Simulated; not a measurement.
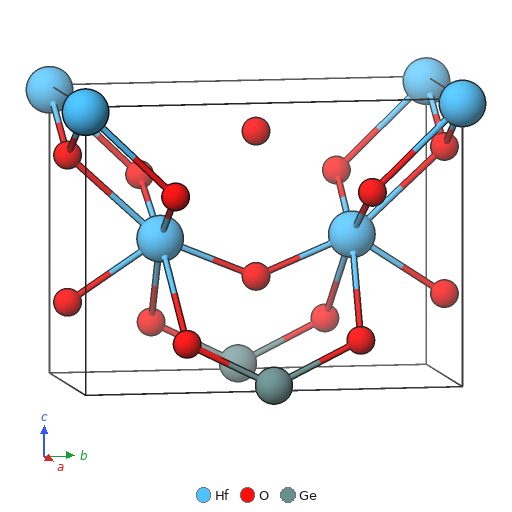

System: Hf₃GeO₈, space group Pmm2 (No. 25) (cell built by us, not taken from a database). The picture shows the cell.

The given structure:
```yaml
crystal:
  lattice:
    - [3.49792, 0.00000, 0.00000]
    - [0.00000, 7.05263, 0.00000]
    - [0.00000, 0.00000, 5.33208]
  atoms:
    - { symbol: Hf, position: [0.50000, 0.24570, 0.49770] }
    - { symbol: Hf, position: [0.00000, 0.00000, 0.98297] }
    - { symbol: O, position: [0.50000, 0.00000, 0.28437] }
    - { symbol: O, position: [0.00000, 0.26953, 0.16906] }
    - { symbol: O, position: [0.00000, 0.23887, 0.68159] }
    - { symbol: O, position: [0.50000, 0.00000, 0.79496] }
    - { symbol: Hf, position: [0.50000, 0.75430, 0.49770] }
    - { symbol: Ge, position: [0.00000, 0.50000, 0.01846] }
    - { symbol: O, position: [0.50000, 0.50000, 0.35927] }
    - { symbol: O, position: [0.00000, 0.73047, 0.16906] }
    - { symbol: O, position: [0.00000, 0.76113, 0.68159] }
    - { symbol: O, position: [0.50000, 0.50000, 0.86326] }
```

Computed with an electronic-structure code: Born effective charges by linear response at the zone centre, in units of the proton charge, Cartesian axes of the given cell; DFT, r2SCAN, plane waves, PAW. Level: r2SCAN, no spin polarisation.

periodic directions 3; potentials PAW; wave cutoff 500 eV; k mesh 6×4×4.

What does the calculation give for the mean Born effective charge of each atom? The cases: Hf 1; Hf 2; O 1; O 2; O 3; O 4; Hf 3; Ge; O 5; O 6; O 7; O 8.

The largest in size is that of Hf 2, 5.31 e, and the charges add up to 0.00 e. O 5 is the most anisotropic: its diagonal components run from −4.32 to −1.54 e. The Born charge xx, in e, is 5.394 for Hf 1, 5.738 for Hf 2, −2.154 for O 1, −1.889 for O 2, −3.602 for O 3, −3.642 for O 4, 5.394 for Hf 3, 4.620 for Ge, −1.538 for O 5, −1.889 for O 6, −3.602 for O 7 and −2.831 for O 8. The Born charge zz, in e, is 4.484 for Hf 1, 4.721 for Hf 2, −2.414 for O 1, −2.223 for O 2, −2.313 for O 3, −2.272 for O 4, 4.484 for Hf 3, 4.027 for Ge, −2.050 for O 5, −2.223 for O 6, −2.313 for O 7 and −1.908 for O 8.

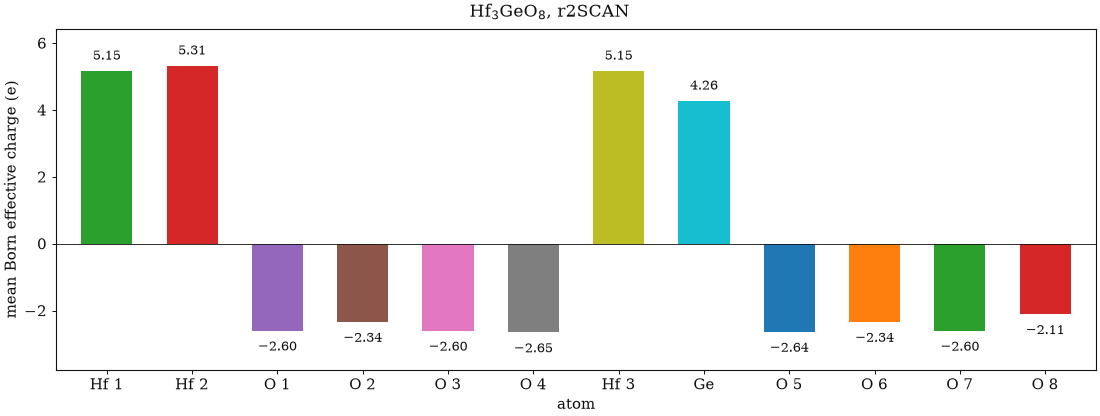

Note: empty bands loosely converged; reference bands not vouched for.

Run time: the run behind this (12 atoms in its input) took 78 s of wall time on one NVIDIA H100 GPU, with 2 threads of AMD EPYC 7R13 (Zen 3). The host was shared, and the program was a development build.
